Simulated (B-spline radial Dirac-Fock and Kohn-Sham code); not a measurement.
Neutral dubnium. Method: Dirac partial waves in the static Dirac–Fock field with Furness–McCarthy exchange, no polarisation or absorption (computed with a B-spline radial code).

Predict the main features of the following plot. Differential cross section for elastic electron scattering and the Sherman function against angle at 55.1 keV and 64.0 keV, computed at the marked angles.

At 55.1 keV the cross section is 6.59 bohr²/sr at 5°, 8.7 × 10⁻⁴ at 90° and 8.2 × 10⁻⁴ at 175°, without a marked minimum on this grid; among the marked angles the Sherman function is largest in size at 120° (−0.60); the integral is 1.54 bohr². At 64.0 keV the cross section is 5.67 bohr²/sr at 5°, 7.2 × 10⁻⁴ at 90° and 6.0 × 10⁻⁴ at 175°, without a marked minimum on this grid; among the marked angles the Sherman function is largest in size at 120° (−0.61); the integral is 1.41 bohr².

Here it is:

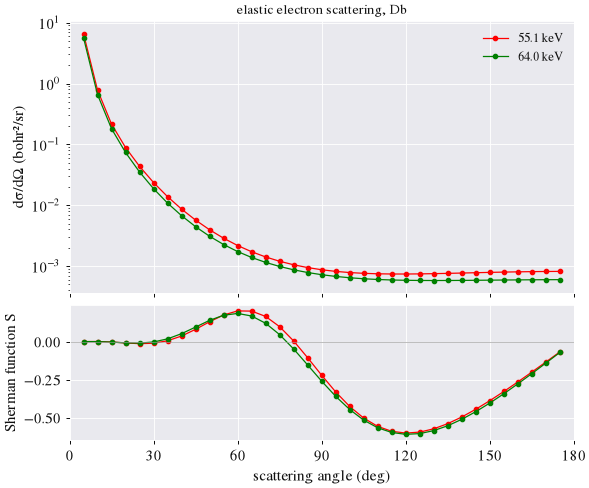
